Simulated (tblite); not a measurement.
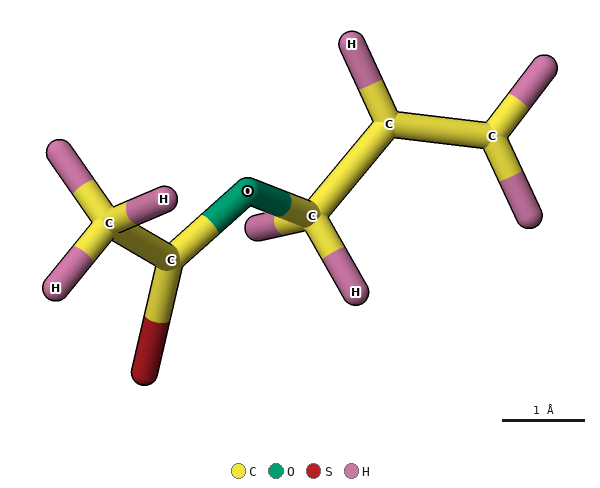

*The structure as given in the input (stick view, seen at a tilt).*

Nudged elastic band, with input and output: C5H8OS

The run: nudged elastic band of C5H8OS. Method and program: GFN2-xTB climbing-image nudged elastic band, gas phase (tblite 0.8.0).

The input
```
{"job": {"kind": "neb", "xc": "GFN2-xTB", "basis": "xTB", "atoms": [5, 4, 3, 2], "turn": 180}, "charge": 0, "multiplicity": 1}
C      3.052309     0.117601    -0.010765
C      1.885950    -0.328786    -0.434590
C      0.668178    -0.428422     0.425341
O     -0.448628     0.067609    -0.306271
C     -1.643950     0.004721     0.254820
C     -2.727868     0.546427    -0.619549
S     -1.923546    -0.608726     1.739821
H      3.196797     0.454250     1.002548
H      3.913052     0.152226    -0.655198
H      1.744889    -0.661703    -1.453021
H      0.470759    -1.475825     0.698738
H      0.779335     0.142611     1.354705
H     -2.440703     1.522075    -1.008021
H     -3.653579     0.623501    -0.058084
H     -2.877409    -0.119567    -1.469353
```

The first line tells a small driver script what to run in tblite; the rest is the geometry in Å.

Machine: 1 CPU thread, shared host.

Launch command:
```bash
OMP_NUM_THREADS=1 python <driver script> task.json out
```

Log
```
image   E - E0 / eV
  0       0.0000
  1       0.0184
  2       0.1038
  3       0.3803
  4       0.5935
  5       0.4450
  6       0.3036
  7       0.2564
  8       0.2426
```

Summary

| quantity | value |
| --- | --- |
| outcome | converged |
| forward barrier | 0.593 eV |
| wall time | 4.1 s |
| peak memory | 0.19 GiB |

Hardware: one thread of Intel Xeon 6975P-C. The machine was shared with other jobs.
